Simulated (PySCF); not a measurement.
```xyz
6
charge 0, multiplicity 1
P     0.5209    0.9413   -0.3438
P    -0.5419   -0.9328    0.2900
H     1.3605    0.9571    0.8137
H     1.5000    0.2337   -1.1099
H    -1.4137   -0.9289   -0.8440
H    -1.4922   -0.2237    1.0900
```

Describe the molecule in this file.

Formula P₂H₄. SMILES: `PP`. It has no ring. Coordination: 2 P trigonal pyramidal.

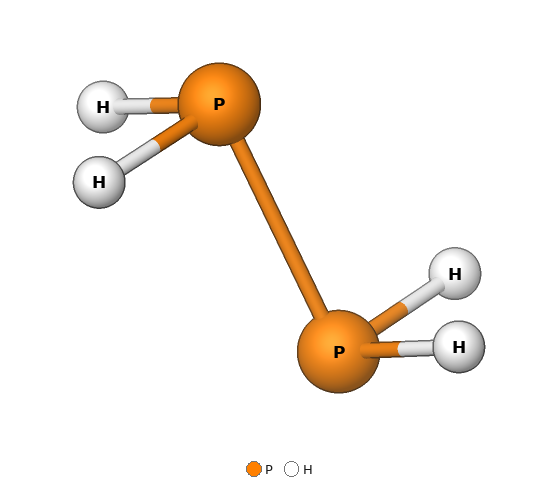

The picture comes from a calculation with PySCF.

Cost: the B3LYP/pcJ-2 indirect spin-spin coupling run behind this (6 atoms in its input) took 12 s of wall time on one thread of Arm Neoverse V1, with a peak memory of 0.73 GiB. The host was shared with other jobs, which can slow a run.
